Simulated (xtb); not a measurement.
**[C2H6BO2]− (SMILES [BH2-]1OCCO1): levels of theory compared**

We compute a comparison of 3 runs (GFN-FF, GFN2-xTB, GFN1-xTB) of [C2H6BO2]−. 

The results are computed with xtb 6.7.1.

5 further runs of the same task are left out: 5 set aside as unsound or not needed.

## Step 1: Starting point

[C2H6BO2]−: 11 atoms, total charge -1, spin state singlet. As SMILES, `[BH2-]1OCCO1`. Geometry: relaxed at GFN2-xTB. This is one conformer, not always the lowest.

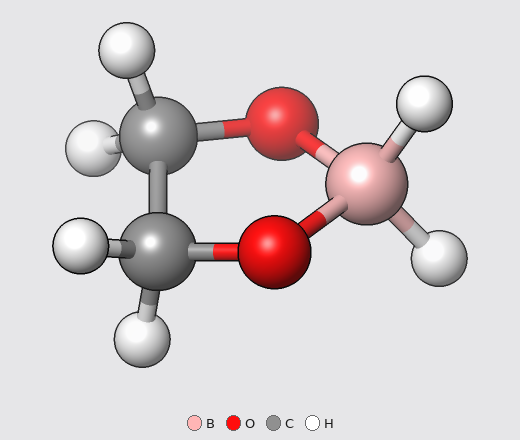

The structure, seen from a chosen angle (boron pink, oxygen red, carbon grey, hydrogen white).

## Step 2: Energy and gradient at GFN-FF (run 1)

The input, struc.xyz:

```xyz
11

B     -0.751730     1.195980    -0.217620
O     -1.055930     0.063740     0.757630
C      0.050920    -0.751170     0.791440
C      0.765470    -0.545800    -0.554600
O      0.539160     0.764380    -0.904370
H     -0.555470     2.250380     0.364860
H     -1.674370     1.289190    -1.013360
H     -0.246760    -1.803930     0.952600
H      0.741360    -0.466170     1.618210
H      1.850860    -0.748160    -0.489410
H      0.336470    -1.248430    -1.305380
```

The run is started by

```console
$ xtb --gfnff -c -1 --grad --parallel 1 -- struc.xyz > struc.out 2> xtb.err
```

The log of the run:

```text
* xtb version 6.7.1
[...]
         ::                     SUMMARY                     ::
         :::::::::::::::::::::::::::::::::::::::::::::::::::::
         :: total energy              -2.581282194895 Eh    ::
         :: gradient norm              0.070480845037 Eh/a0 ::
         ::.................................................::
         :: bond energy               -1.450152386890 Eh    ::
         :: angle energy               0.003628778535 Eh    ::
         :: torsion energy             0.005520436886 Eh    ::
         :: repulsion energy           0.073924346130 Eh    ::
         :: electrostat energy        -1.209311129701 Eh    ::
         :: dispersion energy         -0.004842905244 Eh    ::
         :: HB energy                  0.000000000000 Eh    ::
         :: XB energy                  0.000000000000 Eh    ::
         :: bonded atm energy         -0.000049334612 Eh    ::
         :: external energy            0.000000000000 Eh    ::
         :: add. restraining           0.000000000000 Eh    ::
         :: total charge              -1.000000000000 e     ::
[...]
molecular dipole:
                 x           y           z       tot (Debye)
 q only:        0.291      -0.467       0.082       1.414
           -------------------------------------------------
          | TOTAL ENERGY               -2.581282194895 Eh   |
          | GRADIENT NORM               0.070480845037 Eh/α |
           -------------------------------------------------
########################################################################
[WARNING] Runtime exception occurred
-1- gfnff_setup: Could not read topology file.
########################################################################
[...]
```

Standard error:

```text
normal termination of xtb
```

It took 0.035 s on 1 thread of Intel Xeon Platinum 8259CL at 2.50GHz (Skylake/Cascade Lake), shared host.

## Step 3: Energy and forces at GFN2-xTB (run 2)

The input, geom.xyz:

```xyz
11
C2H6BO2
B     -0.751730     1.195980    -0.217620
O     -1.055930     0.063740     0.757630
C      0.050920    -0.751170     0.791440
C      0.765470    -0.545800    -0.554600
O      0.539160     0.764380    -0.904370
H     -0.555470     2.250380     0.364860
H     -1.674370     1.289190    -1.013360
H     -0.246760    -1.803930     0.952600
H      0.741360    -0.466170     1.618210
H      1.850860    -0.748160    -0.489410
H      0.336470    -1.248430    -1.305380
```

The run is started by

```console
$ xtb --grad --chrg -1 --json --gfn2 -P 1 -- geom.xyz | tee run.log
```

The log of the run:

```text
* xtb version 6.7.1
[...]
          :  # basis functions                  26          :
[...]
          :  # electrons                        30          :
[...]
          :  Hamiltonian                  GFN2-xTB          :
[...]
          :  net charge                         -1          :
          :  unpaired electrons                  0          :
[...]
   *** convergence criteria satisfied after 11 iterations ***
[...]
         ::                     SUMMARY                     ::
         :::::::::::::::::::::::::::::::::::::::::::::::::::::
         :: total energy             -16.964753658113 Eh    ::
         :: gradient norm              0.000691063167 Eh/a0 ::
         :: HOMO-LUMO gap             10.963928897358 eV    ::
         ::.................................................::
         :: SCC energy               -17.076108958373 Eh    ::
         :: -> isotropic ES            0.204524956698 Eh    ::
         :: -> anisotropic ES          0.005613737118 Eh    ::
         :: -> anisotropic XC         -0.003567431302 Eh    ::
         :: -> dispersion             -0.007442667330 Eh    ::
         :: repulsion energy           0.111355300260 Eh    ::
         :: add. restraining           0.000000000000 Eh    ::
         :: total charge              -1.000000000000 e     ::
         :::::::::::::::::::::::::::::::::::::::::::::::::::::
[...]
        15        2.0000           -0.1579504              -4.2980 (HOMO)
        16                          0.2449666               6.6659 (LUMO)
[...]
          | TOTAL ENERGY              -16.964753658113 Eh   |
          | GRADIENT NORM               0.000691063167 Eh/α |
          | HOMO-LUMO GAP              10.963928897358 eV   |
           -------------------------------------------------
[...]
```

Standard error:

```text
normal termination of xtb
```

Run time: 0.047 s. Hardware: 1 thread of Intel Xeon Platinum 8259CL at 2.50GHz (Skylake/Cascade Lake), shared host.

## Step 4: Energy and gradient at GFN1-xTB (run 3)

The input, detailed.inp:

```
$chrg -1
$spin 0
$end
```

The input, input.xyz:

```xyz
11

B     -0.75173000     1.19598000    -0.21762000
O     -1.05593000     0.06374000     0.75763000
C      0.05092000    -0.75117000     0.79144000
C      0.76547000    -0.54580000    -0.55460000
O      0.53916000     0.76438000    -0.90437000
H     -0.55547000     2.25038000     0.36486000
H     -1.67437000     1.28919000    -1.01336000
H     -0.24676000    -1.80393000     0.95260000
H      0.74136000    -0.46617000     1.61821000
H      1.85086000    -0.74816000    -0.48941000
H      0.33647000    -1.24843000    -1.30538000
```

The run is started by

```console
$ xtb input.xyz --json --gfn 1 -I detailed.inp --grad > run.log 2> xtb.err
```

The log of the run:

```text
* xtb version 6.7.1
[...]
          :  # basis functions                  32          :
[...]
          :  # electrons                        30          :
[...]
          :  Hamiltonian                  GFN1-xTB          :
[...]
          :  net charge                         -1          :
          :  unpaired electrons                  0          :
[...]
   *** convergence criteria satisfied after 9 iterations ***
[...]
         ::                     SUMMARY                     ::
         :::::::::::::::::::::::::::::::::::::::::::::::::::::
         :: total energy             -18.526045863942 Eh    ::
         :: gradient norm              0.021160620075 Eh/a0 ::
         :: HOMO-LUMO gap              6.195284641532 eV    ::
         ::.................................................::
         :: SCC energy               -18.643184401760 Eh    ::
         :: -> electrostatic           0.216805744852 Eh    ::
         :: repulsion energy           0.120109421390 Eh    ::
         :: dispersion energy         -0.002970883572 Eh    ::
         :: halogen bond corr.         0.000000000000 Eh    ::
         :: add. restraining           0.000000000000 Eh    ::
         :: total charge              -1.000000000000 e     ::
         :::::::::::::::::::::::::::::::::::::::::::::::::::::
[...]
        15        2.0000           -0.1645476              -4.4776 (HOMO)
        16                          0.0631249               1.7177 (LUMO)
[...]
          | TOTAL ENERGY              -18.526045863942 Eh   |
          | GRADIENT NORM               0.021160620075 Eh/α |
          | HOMO-LUMO GAP               6.195284641532 eV   |
           -------------------------------------------------
[...]
```

Standard error:

```text
normal termination of xtb
```

It took 0.055 s on 1 thread of Intel Xeon Platinum 8259CL at 2.50GHz (Skylake/Cascade Lake), shared host.

## Step 5: Overview of the runs

| run | level | energy (Eh) | dispersion energy (kJ/mol) | largest force (eV/Å) | wall time |
| --- | --- | --- | --- | --- | --- |
| 1 | GFN-FF | -2.581282 | -12.72 | 1.842 | 0.035 s |
| 2 | GFN2-xTB | -16.964754 | -19.54 | 0.023 | 0.047 s |
| 3 | GFN1-xTB | -18.526046 | -7.80 | 0.522 | 0.055 s |

## Step 6: Outcome

| quantity | value |
| --- | --- |
| run 3: total energy | -18.52605 Eh |
| run 3: HOMO energy | -4.48 eV |
| run 3: LUMO energy | 1.72 eV |
| run 3: HOMO–LUMO gap | 6.20 eV |
| run 3: dispersion energy | -7.80 kJ/mol |
| run 3: largest force on an atom | 0.522 eV/Å |

In words: Force-field and semi-empirical energies have zeros of their own, so their totals don't compare. All runs together took 0.14 s, the longest 0.055 s.
